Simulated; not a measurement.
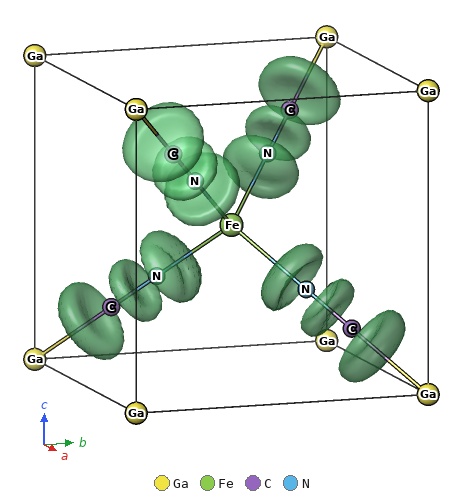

The picture shows: GaFeC4N4. Isosurface of the ELF at 0.8 (green), seen slightly off an axis. Only the valence region is drawn (cores and ρ < 0.01 e/Å³ removed). Sticks mark near contacts.

Space group P-43m; a structure generated by program, which may or may not match a known phase; spin-polarised.

The calculation used an electronic-structure code, DFT PBE, scalar-relativistic, plane waves, PAW.

Core electrons are frozen (PAW), and the valence fields are smoothed inside the atomic spheres.

```
Ga Fe C N
1.0
     5.84255    0.00000    0.00000
     0.00000    5.84255    0.00000
     0.00000    0.00000    5.84255
Ga Fe C N
1 1 4 4
Direct
  0.00000 0.00000 0.00000
  0.50000 0.50000 0.50000
  0.19435 0.19435 0.19435
  0.19435 0.80565 0.80565
  0.80565 0.19435 0.80565
  0.80565 0.80565 0.19435
  0.30986 0.30986 0.30986
  0.30986 0.69014 0.69014
  0.69014 0.30986 0.69014
  0.69014 0.69014 0.30986
```

Question: Identify the bonds, lone pairs and shells in this picture.

Answer: The surface consists of four regions between bonded C–N atoms (shared pairs), four lobes of the valence shell of C pointing towards Ga (polar bonds) and four lobes of the valence shell of N pointing towards Fe, counted in one cell of 10 atoms. Any copies at cell faces, edges or corners count once.

Values along some short contacts:
C–N (1.17 Å): the ELF peaks at about 0.85 between the atoms (inside overlapping PAW spheres, so only a guide) (a multiple bond). Fe–N (1.92 Å): the ELF peaks at about 0.90 in the valence shell of N, 0.6 Å from its nucleus, and is about 0.20 at the midpoint: no localised pair shows between them.

Question: Which magnetic arrangement did the calculation end in?

Answer: Parallel moments, as they must be, since the calculation's own cell holds one magnetic site; site moments Fe: +2.3 μB in one cell of 10 atoms.

The PBE cell relaxation behind this (10 atoms in its input) took 49 s of wall time on one thread of AMD EPYC 9R45 (Zen 5), with a peak memory of 0.61 GiB. Launch command: `dft run input.yaml --threads 1 --pin off --max-ram 2560MiB --backend cpu --events-out ev --progress --plain --runs-dir out`. The host was shared, so the time is rough. The program was a development build.
